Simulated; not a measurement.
**Mt (charge +1.5): atomic calculation**

System: Mt with charge +1.5 in the configuration [Rn] 5f14 6d7 7s0.5 (both spins equally filled).
Method: scalar-relativistic Kohn-Sham, BLYP, spin-polarised, spherical densities, point nucleus (the in-house radial solver).

## Results in brief

| quantity | value |
| --- | --- |
| outcome | converged |
| total energy | −43703.2005 hartree |
| kinetic energy | 57371.7239 hartree |
| electron–nucleus energy | −116052.3084 hartree |
| Hartree energy | 15627.8660 hartree |
| exchange–correlation energy | −650.481987 hartree |
| radius at density 0.001 e/bohr³ | 4.04 bohr |
| SCF iterations | 14 |
| hardware | 1 CPU thread, shared host |
| wall time | 0.54 s |

## Input
```
Z 109
configuration [Rn] 5f14 6d3.5 6d3.5 7s0.25 7s0.25
relativity scalar-relativistic
functional b88,lyp
spin polarised
nucleus point
c 137.035999084
```

Energies in input and log are in hartree, lengths in bohr.

## Log
```
1s      1   1.0000       -6602.62218539
2s      1   1.0000       -1326.74755590
2p      1   3.0000       -1009.28266924
3s      1   1.0000        -352.81458931
3p      1   3.0000        -267.94332927
3d      1   5.0000        -214.76567787
4s      1   1.0000         -99.33829860
4p      1   3.0000         -71.91962876
4d      1   5.0000         -51.67076983
4f      1   7.0000         -32.43443638
5s      1   1.0000         -25.25001725
5p      1   3.0000         -16.22755384
5d      1   5.0000          -8.96456295
5f      1   7.0000          -2.30763496
6s      1   1.0000          -4.63574005
6p      1   3.0000          -2.33574114
6d      1   3.5000          -0.67529762
7s      1   0.2500          -0.73020118
1s      2   1.0000       -6602.62218539
2s      2   1.0000       -1326.74755590
2p      2   3.0000       -1009.28266924
3s      2   1.0000        -352.81458931
3p      2   3.0000        -267.94332927
3d      2   5.0000        -214.76567787
4s      2   1.0000         -99.33829860
4p      2   3.0000         -71.91962876
4d      2   5.0000         -51.67076983
4f      2   7.0000         -32.43443638
5s      2   1.0000         -25.25001725
5p      2   3.0000         -16.22755384
5d      2   5.0000          -8.96456295
5f      2   7.0000          -2.30763496
6s      2   1.0000          -4.63574005
6p      2   3.0000          -2.33574114
6d      2   3.5000          -0.67529762
7s      2   0.2500          -0.73020118
Etot -43703.20052235302
Ekin 57371.723857496385
Encl -116052.30841010837
Eh 15627.866017013672
Exc -650.4819867547119
err 1.559539097628247e-08
it 14
```

## Slater integrals of the outer shells (hartree)

```tsv
integral	value
F0(6d,6d)	0.4804
F2(6d,6d)	0.2532
F4(6d,6d)	0.1684
F0(6d,7s)	0.4013
G2(6d,7s)	0.1489
F0(6d,5f)	0.6064
F2(6d,5f)	0.1747
F4(6d,5f)	0.0860
G1(6d,5f)	0.0623
G3(6d,5f)	0.0544
G5(6d,5f)	0.0435
F0(6d,6p)	0.5604
F2(6d,6p)	0.2681
G1(6d,6p)	0.2957
G3(6d,6p)	0.1856
F0(7s,7s)	0.3601
F0(7s,5f)	0.4586
G3(7s,5f)	0.0201
F0(7s,6p)	0.4368
G1(7s,6p)	0.0512
```

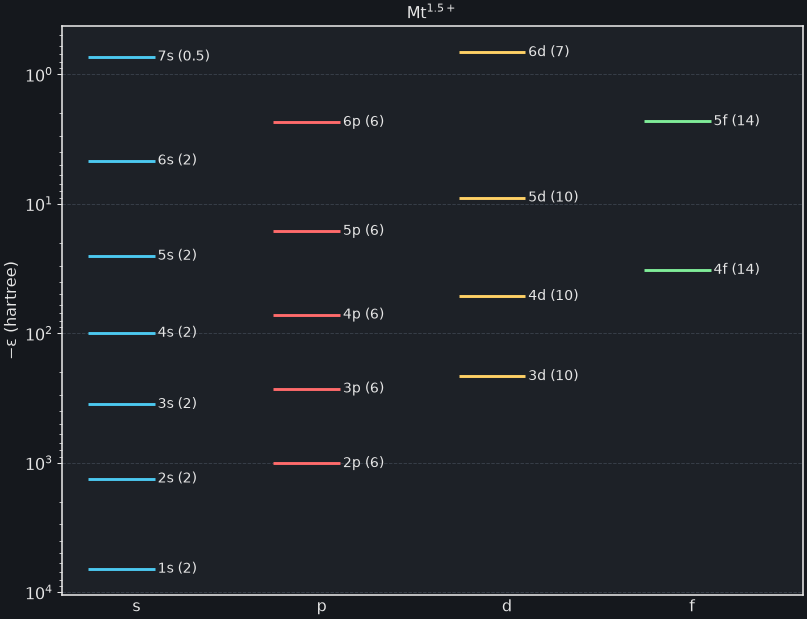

Fig. 1: All occupied levels, on a logarithmic scale of binding energy, are drawn by angular momentum (occupations in brackets). The highest occupied level is 6d at −0.675 hartree. The highest 4 occupied levels, from the top down, are 6d (−0.675 hartree), 7s (−0.730 hartree), 5f (−2.31 hartree), 6p (−2.34 hartree).

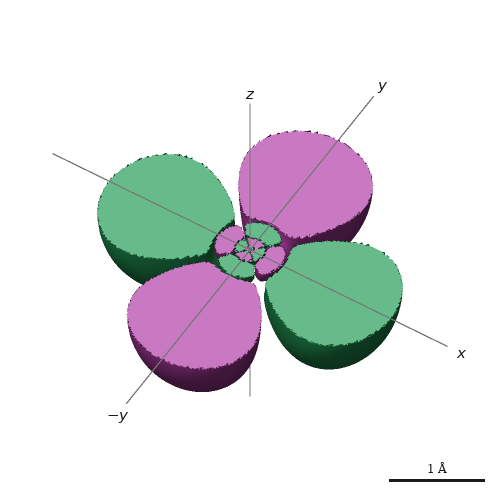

Fig. 2: The 6d(x²−y²) orbital. The surface of constant |ψ| that holds about 90 % of the electron is drawn, green where ψ is positive and pink where it is negative, with the half in front of the xy plane cut away and the cut face painted. The radial function comes from the spherical calculation and is multiplied by a real spherical harmonic; the overall sign is chosen so that the largest lobe of P(r) is positive; at the scalar-relativistic level it is the large component. It has two nodal planes at 45° to x and y and 3 radial nodes, at r = 0.123, 0.315 and 0.752 bohr. The outermost maximum of P² lies at 1.52 bohr, ⟨r⟩ = 1.88 bohr, 90 % of the charge lies within 2.86 bohr, and the eigenvalue is −18.4 eV, with 7 electrons in the shell.

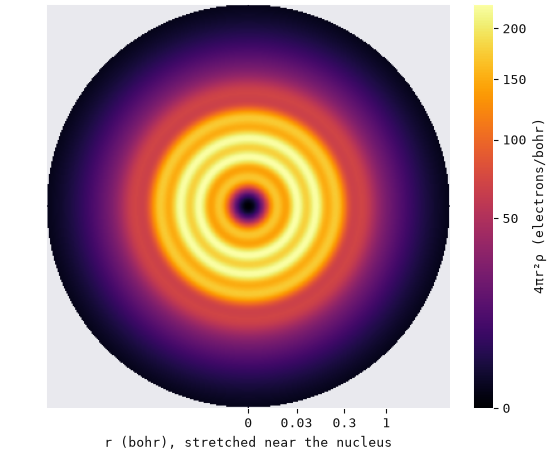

Fig. 3: The radial density 4πr²ρ as a disc about the nucleus, with the radius drawn as r to the power 0.3. There are 5 maxima, at r = 0.00560, 0.0323, 0.0944, 0.222 and 0.515 bohr, parted by minima at 0.0128, 0.0575, 0.161 and 0.428 bohr, inside which lie 1.8, 10.5, 30.3 and 62.9 electrons. The outermost maximum rises little above the minimum before it. The configuration has 7 principal shells, so not every shell has a maximum of its own.
